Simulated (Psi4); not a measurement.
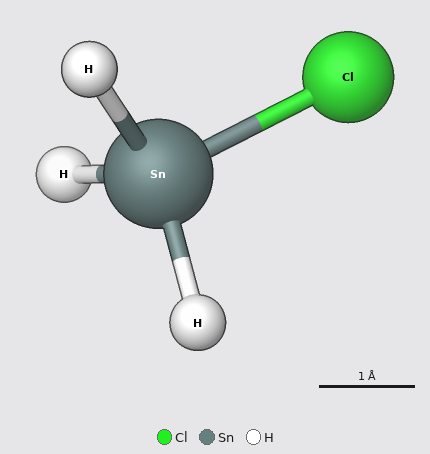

The input geometry (ball-and-stick view, seen at a tilt). Sticks mark near contacts. Bond lengths as drawn: Cl–Sn 2.33 Å and H–Sn 1.70 to 1.96 Å.

Single-point calculation, with input and output: SnH3Cl

- system: SnH3Cl, SMILES [Cl][SnH3]
- method: BLYP/def2-SVP, RKS, core potentials def2 (Psi4 1.11)

A bond length was changed on purpose from its optimised value.

Input file (job.dat):
```
memory 1600 MB

molecule geom {
  0 1
  Cl
  Sn 1 2.333742
  H 2 1.700008 1 106.05414
  H 2 1.700058 3 112.6596 1 115.59198
  H 2 1.955001 3 112.66156 4 128.81151
  symmetry c1
  no_reorient
  no_com
}

set reference rks
set puream true
set e_convergence 1e-09
set d_convergence 1e-08
set scf_type pk
set dft_radial_points 99
set dft_spherical_points 590

e_tot, wfn = energy("blyp/def2-SVP", return_wfn=True)
oeprop(wfn, "WIBERG_LOWDIN_INDICES", "MULLIKEN_CHARGES", "LOWDIN_CHARGES", title="BLYP")
```

Machine: 1 thread of AMD EPYC (Zen 5), 16 GiB of memory available, shared host.

Command:
```bash
psi4 -i job.dat -o job.out -n 1
```

Log:
```
Psi4 1.11 release

   => Loading Basis Set <=

    Name: DEF2-SVP
    Role: ORBITAL
    Keyword: BASIS

    !!!  WARNING: ECP capability is in beta. Please check occupations closely.  !!!

         ---------------------------------------------------------
                                   SCF
                              RKS Reference
                        1 Threads,   1525 MiB Core
         ---------------------------------------------------------

  ==> Geometry <==

    Molecular point group: c1
    Full point group: C1

    Geometry (in Angstrom), charge = 0, multiplicity = 1:

       Center              X                  Y                   Z               Mass
    ------------   -----------------  -----------------  -----------------  -----------------
         CL          -0.001353800670    -0.000782006759    -1.826341696389    34.968852682000
         SN          -0.001353800670    -0.000782006759     0.507400303611   119.902201630000
         H           -0.001353800670    -1.634491073867     0.977529949678     1.007825032230
         H           -1.416271016007     0.816038796599     0.977517578669     1.007825032230
         H            1.625661460282     0.938622155321     1.048112862090     1.007825032230

  Running in c1 symmetry.

  Rotational constants: A =      1.88651  B =      0.10906  C =      0.10845 [cm^-1]
  Rotational constants: A =  56556.08472  B =   3269.41287  C =   3251.19542 [MHz]
  Nuclear repulsion =  113.154327713801422

  Charge       = 0
  Multiplicity = 1
  Electrons    = 42
  Nalpha       = 21
  Nbeta        = 21

  ==> Algorithm <==

  SCF Algorithm Type is PK.
  DIIS enabled.
  MOM disabled.
  Fractional occupation disabled.
  Guess Type is SAD.
  Energy threshold   = 1.00e-09
  Density threshold  = 1.00e-08
  Integral threshold = 1.00e-12

  ==> Primary Basis <==

  Basis Set: DEF2-SVP
    Blend: DEF2-SVP
    Number of shells: 27
    Number of basis functions: 59
    Number of Cartesian functions: 62
    Spherical Harmonics?: true
    Max angular momentum: 2

  Core potential: DEF2-SVP
    Number of shells: 4
    Number of ECP primitives: 18
    Number of ECP core electrons: 28
    Max angular momentum: 3

  ==> DFT Potential <==

   => LibXC <=

    Version 7.1.2

   => Composite Functional: BLYP <=

    BLYP GGA Exchange-Correlation Functional

    Deriv               =              1
    GGA                 =           TRUE
    Meta                =          FALSE

    Exchange Hybrid     =          FALSE
    MP2 Hybrid          =          FALSE

   => Exchange Functionals <=

    1.0000     XC_GGA_X_B88

   => Correlation Functionals <=

    1.0000     XC_GGA_C_LYP

   => LibXC Density Thresholds  <==

    XC_GGA_C_LYP:  1.00E-14
    XC_GGA_X_B88:  1.00E-15

   => Molecular Quadrature <=

    Radial Scheme          =       TREUTLER
    Pruning Scheme         =           NONE
    Nuclear Scheme         =       TREUTLER

    Blocking Scheme        =         OCTREE
    BS radius alpha        =              1
    Pruning alpha          =              1
    Radial Points          =             99
    Spherical Points       =            590
    Total Points           =         276875
    Total Blocks           =           2056
    Max Points             =            256
    Max Functions          =             59
    Weights Tolerance      =       1.00E-15

  ==> Integral Setup <==

  Using in-core PK algorithm.
   Calculation information:
      Number of atoms:                   5
      Number of AO shells:              27
      Number of primitives:             56
      Number of atomic orbitals:        62
      Number of basis functions:        59

      Integral cutoff                 1.00e-12
      Number of threads:                 1

  Performing in-core PK
  Using 3134670 doubles for integral storage.
  We computed 68552 shell quartets total.
  Whereas there are 71631 unique shell quartets.

  ==> DiskJK: Disk-Based J/K Matrices <==

    J tasked:                  Yes
    K tasked:                   No
    wK tasked:                  No
    Memory [MiB]:              744
    Schwarz Cutoff:          1E-12

  Cached 100.0% of DFT collocation blocks in 0.390 [GiB].

  Minimum eigenvalue in the overlap matrix is 2.2319017384E-02.
  Reciprocal condition number of the overlap matrix is 5.9238312798E-03.
    Using symmetric orthogonalization.

  ==> Pre-Iterations <==

  SCF Guess: Superposition of Atomic Densities via on-the-fly atomic UHF (no occupation information).

   -------------------------
    Irrep   Nso     Nmo
   -------------------------
     A         59      59
   -------------------------
    Total      59      59
   -------------------------

  ==> Iterations <==

                        Total Energy        Delta E     RMS |[F,P]|

   @RKS iter SAD:  -674.85910735774473   -6.74859e+02   0.00000e+00
   @RKS iter   1:  -676.00489416221455   -1.14579e+00   5.79473e-03 DIIS/ADIIS
   @RKS iter   2:  -676.01565423916634   -1.07601e-02   5.83534e-03 DIIS/ADIIS
   @RKS iter   3:  -676.07936850341355   -6.37143e-02   9.74592e-04 DIIS/ADIIS
   @RKS iter   4:  -676.08158063232747   -2.21213e-03   2.77002e-04 DIIS/ADIIS
   @RKS iter   5:  -676.08176666984525   -1.86038e-04   7.63226e-05 DIIS
   @RKS iter   6:  -676.08178244218584   -1.57723e-05   1.75654e-05 DIIS
   @RKS iter   7:  -676.08178368894892   -1.24676e-06   4.55490e-06 DIIS
   @RKS iter   8:  -676.08178376353271   -7.45838e-08   3.06772e-07 DIIS
   @RKS iter   9:  -676.08178376375417   -2.21462e-10   6.94025e-08 DIIS
   @RKS iter  10:  -676.08178376376520   -1.10276e-11   1.21706e-08 DIIS
   @RKS iter  11:  -676.08178376376611   -9.09495e-13   2.42954e-09 DIIS
  Energy and wave function converged.

  ==> Post-Iterations <==

   Electrons on quadrature grid:
      Ntotal   =   42.0000002548 ; deviation = 2.548e-07

    Orbital Energies [Eh]
    ---------------------

    Doubly Occupied:

       1A   -100.681068     2A     -9.147521     3A     -6.984491
       4A     -6.976538     5A     -6.976406     6A     -4.925431
       7A     -3.307122     8A     -3.302594     9A     -3.302185
      10A     -0.970514    11A     -0.965859    12A     -0.964377
      13A     -0.961656    14A     -0.960900    15A     -0.709507
      16A     -0.471263    17A     -0.315271    18A     -0.313286
      19A     -0.296550    20A     -0.253208    21A     -0.250507

    Virtual:

      22A     -0.061111    23A     -0.040115    24A      0.008787
      25A      0.021850    26A      0.142794    27A      0.171509
      28A      0.182188    29A      0.185612    30A      0.277789
      31A      0.279812    32A      0.394281    33A      0.399807
      34A      0.414245    35A      0.506894    36A      0.593411
      37A      0.632889    38A      0.658139    39A      0.751379
      40A      0.754388    41A      0.768181    42A      0.773635
      43A      0.827342    44A      0.907843    45A      0.910588
      46A      1.182799    47A      1.313189    48A      1.418583
      49A      1.423819    50A      1.460277    51A      1.530827
      52A      1.552178    53A      1.653267    54A      1.810805
      55A      1.851366    56A     14.631461    57A     14.707311
      58A     14.837453    59A     51.471704

    Final Occupation by Irrep:
              A
    DOCC [    21 ]
    NA   [    21 ]
    NB   [    21 ]

  @RKS Final Energy:  -676.08178376376611

   => Energetics <=

    Nuclear Repulsion Energy =            113.1543277138014219
    One-Electron Energy =               -1238.9277670940696225
    Two-Electron Energy =                 496.9883069957499515
    DFT Exchange-Correlation Energy =     -47.2966513792479120
    Empirical Dispersion Energy =           0.0000000000000000
    VV10 Nonlocal Energy =                  0.0000000000000000
    Total Energy =                       -676.0817837637661114

Computation Completed

Properties will be evaluated at   0.000000,   0.000000,   0.000000 [a0]

Properties computed using the SCF density matrix

 Multipole Moments:

 ------------------------------------------------------------------------------------
     Multipole            Electronic (a.u.)      Nuclear  (a.u.)        Total (a.u.)
 ------------------------------------------------------------------------------------

 L = 1.  Multiply by 2.5417464519 to convert [e a0] to [Debye]
 Dipole X            :         -0.4392242            0.2933581           -0.1458661
 Dipole Y            :         -0.2537087            0.1694548           -0.0842539
 Dipole Z            :         32.6944383          -31.9020574            0.7923809
 Magnitude           :                                                    0.8100884

 ------------------------------------------------------------------------------------

	total time  =          3 seconds =       0.05 minutes

Properties will be evaluated at   0.000000,   0.000000,   0.000000 [a0]

Properties computed using the BLYP density matrix

  Mulliken Charges: (a.u.)
   Center  Symbol    Alpha    Beta     Spin     Total
       1    CL     8.62691  8.62691  0.00000 -0.25382
       2    SN    10.75721 10.75721  0.00000  0.48557
       3     H     0.53573  0.53573  0.00000 -0.07145
       4     H     0.53573  0.53573  0.00000 -0.07145
       5     H     0.54443  0.54443  0.00000 -0.08885

   Total alpha = 21.00000, Total beta = 21.00000, Total charge = -0.00000

  Lowdin Charges: (a.u.)
   Center  Symbol    Alpha    Beta     Spin     Total
       1    CL     8.54648  8.54648  0.00000 -0.09296
       2    SN    10.83779 10.83779  0.00000  0.32441
       3     H     0.53970  0.53970  0.00000 -0.07940
       4     H     0.53969  0.53969  0.00000 -0.07939
       5     H     0.53633  0.53633  0.00000 -0.07266

  Total alpha = 21.00000, Total beta = 21.00000, Total charge =  0.00000

  Wiberg Bond Indices using Orthogonal Lowdin Orbitals:

  Irrep: 1 Size: 5 x 5

                 1                   2                   3                   4                   5

    1     0.00000000000000     1.32290428017400     0.03116655289241     0.03116830650760     0.04233370676425
    2     1.32290428017400     0.00000000000000     0.97373913784549     0.97372805101367     0.93056893727770
    3     0.03116655289241     0.97373913784549     0.00000000000000     0.02038609625953     0.02248067419774
    4     0.03116830650760     0.97372805101367     0.02038609625953     0.00000000000000     0.02248095397181
    5     0.04233370676425     0.93056893727770     0.02248067419774     0.02248095397181     0.00000000000000

  Atomic Valences:

 #  #
 Irrep: 1
      1:    1.427572846338266
      2:    4.200940406310864
      3:    1.047772461195173
      4:    1.047763407752615
      5:    1.017864272211495

    Psi4 run time: 0:00:03.24
```

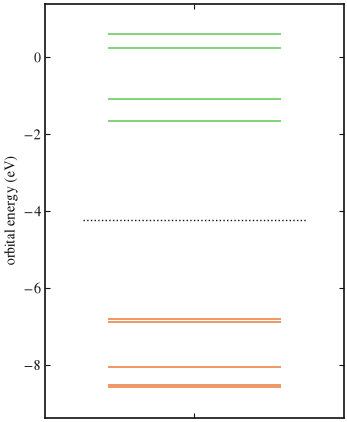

Orbital energies near the frontier; the dotted line parts filled from empty levels, and levels within 0.02 eV of each other stand side by side. Highest filled −6.82 eV, lowest empty −1.66 eV, 5.16 eV apart.

Key numbers:

```tsv
quantity	value
outcome	converged
total energy	−676.081784 hartree
basis functions	59
HOMO	−6.82 eV
LUMO	−1.66 eV
dipole moment	2.06 D
wall time	3.9 s
peak memory	0.65 GiB
```
